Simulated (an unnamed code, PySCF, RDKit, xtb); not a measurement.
# Solving AuCOF, step by step, part 2 of 2

Given the formula AuCOF and nothing else, which arrangement of the atoms is the most stable in the gas at 298.15 K, and what are its properties?

xtb, the unnamed code and PySCF; isolated molecules. The steps go on from the part before.

### 13 Frequencies after a tight-binding relaxation (GFN2-xTB)

start.xyz

```xyz
4
c003
C      0.000000     0.000000    -1.125062
Au     0.000000     0.000000     0.735157
F      0.000000     0.000000     2.647998
O      0.000000     0.000000    -2.258093
```

On the command line:

```sh
$ xtb start.xyz --gfn 2 --ohess tight
```

The log of the run, shortened:

```text
* xtb version 6.7.1
[...]
          :  # basis functions                  22          :
[...]
          :  # electrons                        28          :
[...]
          :  Hamiltonian                  GFN2-xTB          :
[...]
          :  net charge                          0          :
          :  unpaired electrons                  0          :
[...]
   *** convergence criteria satisfied after 12 iterations ***
[...]
   *** GEOMETRY OPTIMIZATION CONVERGED AFTER 5 ITERATIONS ***
[...]
   *** convergence criteria satisfied after 3 iterations ***
[...]
         ::                     SUMMARY                     ::
         :::::::::::::::::::::::::::::::::::::::::::::::::::::
         :: total energy             -14.773631264305 Eh    ::
         :: gradient norm              0.000187683959 Eh/a0 ::
         :: HOMO-LUMO gap              2.656889700771 eV    ::
         ::.................................................::
         :: SCC energy               -14.865514075893 Eh    ::
         :: -> isotropic ES            0.071519949816 Eh    ::
         :: -> anisotropic ES          0.001762120090 Eh    ::
         :: -> anisotropic XC          0.000209009036 Eh    ::
         :: -> dispersion             -0.001828911938 Eh    ::
         :: repulsion energy           0.091882811588 Eh    ::
         :: add. restraining           0.000000000000 Eh    ::
         :: total charge               0.000000000000 e     ::
         :::::::::::::::::::::::::::::::::::::::::::::::::::::
[...]
        14        2.0000           -0.4230192             -11.5109 (HOMO)
        15                         -0.3253804              -8.8541 (LUMO)
[...]
     #   Z          covCN         q      C6AA      α(0)
     1   6 C        1.834     0.133    27.911     8.535
     2  79 Au       1.757     0.357   265.918    31.238
Molecule has the following symmetry elements: (Cinf) (sigma)
It seems to be the Cinfv point group
     3   9 F        0.775    -0.439    14.030     4.424
     4   8 O        0.859    -0.051    15.806     5.330
[...]
          | TOTAL ENERGY              -14.773631264305 Eh   |
          | TOTAL ENTHALPY            -14.758226402699 Eh   |
          | TOTAL FREE ENERGY         -14.791688195636 Eh   |
          | GRADIENT NORM               0.000187565543 Eh/α |
[...]
```

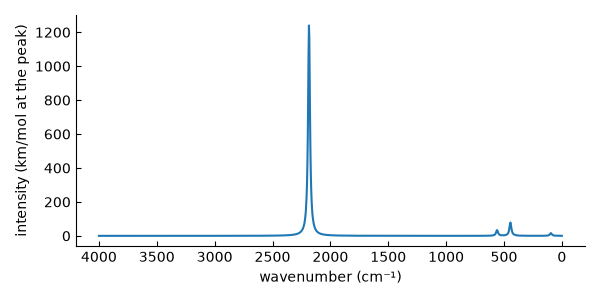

Harmonic infrared spectrum, unscaled, lines broadened by 10 cm⁻¹.

### 14 Electronic excitations (TD-PBE0/def2-SVPD)

An in-house driver calls PySCF's response routines at TD-PBE0/def2-SVPD; it has no typed input.

The log of the run:

```text
coarse grid: 24600 points
cycle   1  E = -347.7021601189  dE = -1.068e+01  |g| = 1.801e+00  |ddm| = 1.308e+01
cycle   2  E = -329.7152949250  dE =  1.799e+01  |g| = 6.441e+00  |ddm| = 1.485e+02
cycle   3  E = -348.4357637003  dE = -1.872e+01  |g| = 6.722e-01  |ddm| = 1.491e+02
cycle   4  E = -348.4743292374  dE = -3.857e-02  |g| = 7.102e-01  |ddm| = 1.961e+00
cycle   5  E = -348.5526738577  dE = -7.834e-02  |g| = 1.926e-01  |ddm| = 5.811e-01
cycle   6  E = -348.5596110447  dE = -6.937e-03  |g| = 7.459e-02  |ddm| = 2.028e-01
cycle   7  E = -348.5606473304  dE = -1.036e-03  |g| = 2.749e-02  |ddm| = 6.265e-02
cycle   8  E = -348.5607746887  dE = -1.274e-04  |g| = 9.004e-03  |ddm| = 3.040e-02
cycle   9  E = -348.5607930485  dE = -1.836e-05  |g| = 1.402e-03  |ddm| = 9.672e-03
cycle  10  E = -348.5607934479  dE = -3.994e-07  |g| = 1.284e-04  |ddm| = 2.186e-03
final grid: 49616 points
cycle  11  E = -348.5607479184  dE = -4.273e-10  |g| = 1.894e-04  |ddm| = 4.463e-04
cycle  12  E = -348.5607479025  dE =  1.584e-08  |g| = 3.441e-04  |ddm| = 4.714e-04
cycle  13  E = -348.5607479255  dE = -2.299e-08  |g| = 1.979e-05  |ddm| = 3.067e-04
cycle  14  E = -348.5607479256  dE = -4.684e-11  |g| = 1.012e-05  |ddm| = 2.283e-05
converged SCF energy = -348.5607479256

Static polarisability (au): isotropic 43.421, principal 32.618 32.618 65.027

Singlet excitations
state   eV       nm        f      main configurations
  1   5.1899    238.9   0.03772   H->L 0.99
  2   5.1899    238.9   0.03772   H->L+1 0.99
  3   5.4429    227.8   0.00000   H-2->L 0.49, H-1->L+1 0.49
  4   5.5571    223.1   0.00000   H-1->L+1 0.49, H-2->L 0.49
  5   5.5571    223.1   0.00000   H-1->L 0.49, H-2->L+1 0.49
  6   6.2706    197.7   0.00000   H-3->L 0.50, H-4->L+1 0.50
  7   6.2706    197.7   0.00000   H-3->L+1 0.50, H-4->L 0.50
  8   6.4669    191.7   0.01216   H-4->L+1 0.49, H-3->L 0.49

Triplet excitations (Tamm-Dancoff, eV): 4.8005 4.8005 5.0849
```

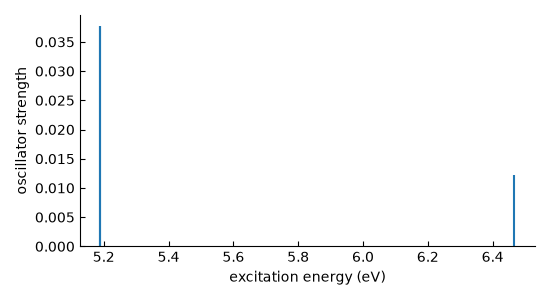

Vertical excitations as sticks.

The roots found:

```
excited state  energy (eV)  strength
            1        5.190    0.0377
            2        5.190    0.0377
            3        5.443    0.0000
            4        5.557    0.0000
            5        5.557    0.0000
            6        6.271    0.0000
            7        6.271    0.0000
            8        6.467    0.0122
```

### 15 The cation at the same geometry (PBE0/def2-TZVPD)

input.yaml

```yaml
crystal:
  periodic: [false, false, false]
  atoms:
    - symbol: C
      position_ang: [0.000000, 0.000000, -1.125062]
    - symbol: Au
      position_ang: [0.000000, 0.000000, 0.735157]
    - symbol: F
      position_ang: [0.000000, 0.000000, 2.647998]
    - symbol: O
      position_ang: [0.000000, 0.000000, -2.258093]
basis:
  gaussian:
    orbitals: def2-TZVPD
total_charge: 1
magnetization:
  spin_polarized: true
  initial_magnetization: 1
hamiltonian:
  xc: {name: PBE0}
```

On the command line:

```sh
$ dft run input.yaml --threads 1 --pin off --max-ram 2610MiB --events-out events.jsonl --progress --plain --runs-dir runs
```

The log of the run:

```text
Warning: RAYON_NUM_THREADS=1 ignored (pool sized by the plan → 1); use --threads N
Functional definition: PBE0
  name "PBE0"
  parameter a = 0.25
  parameter kappa = 0.804
  parameter beta = 0.06672455060314922
  exchange = (1 - a)*pbe_x(kappa = kappa, mu = beta*pi^2/3) + a*exact_x
  correlation = pbe_c(beta = beta)
966 factors; their error is unknown
mean field evaluation 1: about -9470.7151 eV, gradient 5.6e1 eV
mean field evaluation 2: about -9342.3290 eV, gradient 1.8e2 eV
mean field evaluation 4: about -9478.4839 eV, gradient 2.4e1 eV
mean field evaluation 8: about -9480.3222 eV, gradient 4.3e-1 eV
mean field evaluation 16: about -9480.3799 eV, gradient 5.9e-4 eV
mean field evaluation 32: about -9479.8158 eV, gradient 1.1e1 eV
mean field -9480.37988250 eV, -348.3975346497 hartree, gradient 5.9e-6 eV, S^2 0.752673; 1 other end points of the search recorded, 0 dependent functions left out
reference -9480.37992201 eV, -348.3975361017 hartree; 21, 20 occupied and 139, 140 virtual orbitals, 966 factors
Total energy: -9480.37992201 eV, -348.3975361017 hartree
```

Wall time 50 s (1 thread of AMD EPYC (Zen 3), shared host); peak memory 0.52 GiB.

Difference from the parent: 11.37 eV.

### 16 The anion at the same geometry (PBE0/def2-TZVPD)

input.yaml

```yaml
crystal:
  periodic: [false, false, false]
  atoms:
    - {symbol: C, position_ang: [0.000000, 0.000000, -1.125062]}
    - {symbol: Au, position_ang: [0.000000, 0.000000, 0.735157]}
    - {symbol: F, position_ang: [0.000000, 0.000000, 2.647998]}
    - {symbol: O, position_ang: [0.000000, 0.000000, -2.258093]}
basis:
  gaussian:
    orbitals: def2-TZVPD
magnetization:
  spin_polarized: true
  initial_magnetization: 1
hamiltonian:
  xc: {name: PBE0}
scf:
  lower_state_search: off
total_charge: -1
```

On the command line:

```sh
$ dft run input.yaml --threads 1 --pin off --max-ram 2610MiB --events-out events.jsonl --progress --plain --runs-dir runs
```

The log of the run, shortened:

```text
Warning: RAYON_NUM_THREADS=1 ignored (pool sized by the plan → 1); use --threads N
Functional definition: PBE0
  name "PBE0"
[...]
966 factors; their error is unknown
[...]
mean field -9491.96292562 eV, -348.8232036328 hartree, gradient 5.6e-6 eV, S^2 0.753779; 0 other end points of the search recorded, 0 dependent functions left out
reference -9491.96296148 eV, -348.8232049509 hartree; 22, 21 occupied and 138, 139 virtual orbitals, 966 factors
Total energy: -9491.96296148 eV, -348.8232049509 hartree
Checks for a lower state left out: stability, starts, cluster_reference, orbital_swaps, neighbouring_geometries, increment
```

Run time: 13 s. Hardware: 1 thread of AMD EPYC (Zen 3), shared host.

Parent less the species with the added electron: 0.21 eV.

### 17 The triplet at the same geometry (PBE0/def2-TZVPD)

input.yaml

```yaml
basis:
  gaussian:
    orbitals: def2-TZVPD
crystal:
  periodic: [false, false, false]
  atoms:
    - symbol: C
      position_ang: [0.000000, 0.000000, -1.125062]
    - symbol: Au
      position_ang: [0.000000, 0.000000, 0.735157]
    - symbol: F
      position_ang: [0.000000, 0.000000, 2.647998]
    - symbol: O
      position_ang: [0.000000, 0.000000, -2.258093]
hamiltonian:
  xc: pbe0
magnetization:
  spin_polarized: true
  initial_magnetization: 2
```

On the command line:

```sh
$ dft run input.yaml --threads 1 --pin off --max-ram 2610MiB --events-out events.jsonl --progress --plain --runs-dir runs
```

The log of the run:

```text
Warning: RAYON_NUM_THREADS=1 ignored (pool sized by the plan → 1); use --threads N
Functional definition: PBE0
  name "PBE0"
  parameter a = 0.25
  parameter kappa = 0.804
  parameter beta = 0.06672455060314922
  exchange = (1 - a)*pbe_x(kappa = kappa, mu = beta*pi^2/3) + a*exact_x
  correlation = pbe_c(beta = beta)
966 factors; their error is unknown
mean field evaluation 1: about -9479.1091 eV, gradient 4.6e1 eV
mean field evaluation 2: about -9429.2271 eV, gradient 1.1e2 eV
mean field evaluation 4: about -9486.3808 eV, gradient 1.2e1 eV
mean field evaluation 8: about -9486.8025 eV, gradient 2.1e-1 eV
mean field evaluation 16: about -9486.8590 eV, gradient 5.1e-4 eV
mean field evaluation 32: about -9486.7048 eV, gradient 1.1e0 eV
mean field -9486.85896540 eV, -348.6356365546 hartree, gradient 1.2e-5 eV, S^2 2.003059; 2 other end points of the search recorded, 0 dependent functions left out
reference -9486.85900571 eV, -348.6356380358 hartree; 22, 20 occupied and 138, 140 virtual orbitals, 966 factors
Total energy: -9486.85900571 eV, -348.6356380358 hartree
```

Wall time 50 s (1 thread of AMD EPYC (Zen 3), shared host); peak memory 0.53 GiB.

It lies 4.89 eV above the singlet.

### 18 Stability of the closed-shell solution (PBE0/def2-SVP)

input.py

```python
# O=[C+][Au-][F]
from pyscf import gto, dft

mol = gto.M(
    atom='C 0.000000 0.000000 -1.125062; Au 0.000000 0.000000 0.735157; F 0.000000 0.000000 2.647998; O 0.000000 0.000000 -2.258093',
    basis='def2-svp',
    spin=0,
    ecp={'Au': 'def2-svp'},
    verbose=3,
    max_memory=1860,
)

ks = dft.RKS(mol)
ks.xc = 'pbe0'
ks = ks.density_fit(auxbasis='def2-universal-jkfit')
ks.grids.level = 3
ks.max_cycle = 100
ks.kernel()
if not ks.converged:
    ks = ks.newton().run(ks.mo_coeff, ks.mo_occ)

e_tot = ks.e_tot
print(f'total energy: {e_tot:.8f} hartree')
mo_i, mo_e, stable_i, stable_e = ks.stability(internal=True, external=True, return_status=True)
print('stable: internal', stable_i, 'external', stable_e)
```

On the command line:

```sh
$ OMP_NUM_THREADS=1 python input.py
```

The log of the run:

```text
converged SCF energy = -348.539177958004
total energy: -348.53917796 hartree
<class 'pyscf.df.df_jk.DFRKS'> wavefunction is stable in the internal stability analysis
<class 'pyscf.df.df_jk.DFRKS'> wavefunction is stable in the real -> complex stability analysis
<class 'pyscf.df.df_jk.DFRKS'> wavefunction is stable in the RHF/RKS -> UHF/UKS stability analysis
stable: internal True external True
```

### 19 Outcome

This closing draws on all 2 parts.

| quantity | value |
| --- | --- |
| lowest structure found | [O][C][Au][F] ‡, singlet, C∞v |
| next finalist | O=[C](F)[Au], singlet, 28.2 kcal/mol higher in G |
| share at equilibrium, among the finalists | 100.0 % |
| funnel | 15 starts, 9 minima at GFN2-xTB, 7 screening runs, 3 relaxed, 2 ranked |
| harmonic wavenumbers, lowest and highest (PBE0-D3(BJ)/def2-SVP) | 119 and 2265 cm⁻¹ |
| rotational constants, same geometry | 0.06751 cm⁻¹ |
| dipole moment (PBE0/def2-TZVPD) | 3.90 D |
| HOMO energy (PBE0/def2-TZVPD) | -9.05 eV |
| LUMO energy (PBE0/def2-TZVPD) | -2.30 eV |
| HOMO–LUMO gap (PBE0/def2-TZVPD) | 6.75 eV |
| lowest excitation (TD-PBE0/def2-SVPD) | 5.19 eV (f = 0.038) |
| lowest triplet excitation, same level, Tamm-Dancoff | 4.80 eV |
| vertical ionisation energy | 11.37 eV |
| vertical electron affinity | 0.21 eV |
| vertical triplet less singlet | +4.89 eV |

**Reading.** The search ends on `[O][C][Au][F]` ‡. Among the finalists first place is clear (28.2 kcal/mol); structures outside the list aren't covered. GFN2-xTB, r2SCAN-D4/def2-SVP, PBE0-D3(BJ)/def2-SVP, HF/def2-TZVPP and MP2/def2-TZVPP already put its bonding pattern lowest among the structures in one piece. A large T1 diagnostic among the finalists warns that one reference determinant may not suffice. It concerns: the finalist O=[C](F)[Au] (singlet). Spin-orbit coupling, which matters for elements this heavy, is left out. The search is not exhaustive (a finite list of starts, one conformer a finalist), so a lower isomer can't be ruled out.

‡ marks the bonded skeleton alone, with all bonds drawn single: no Lewis structure was assigned that passes a check against the bond lengths.
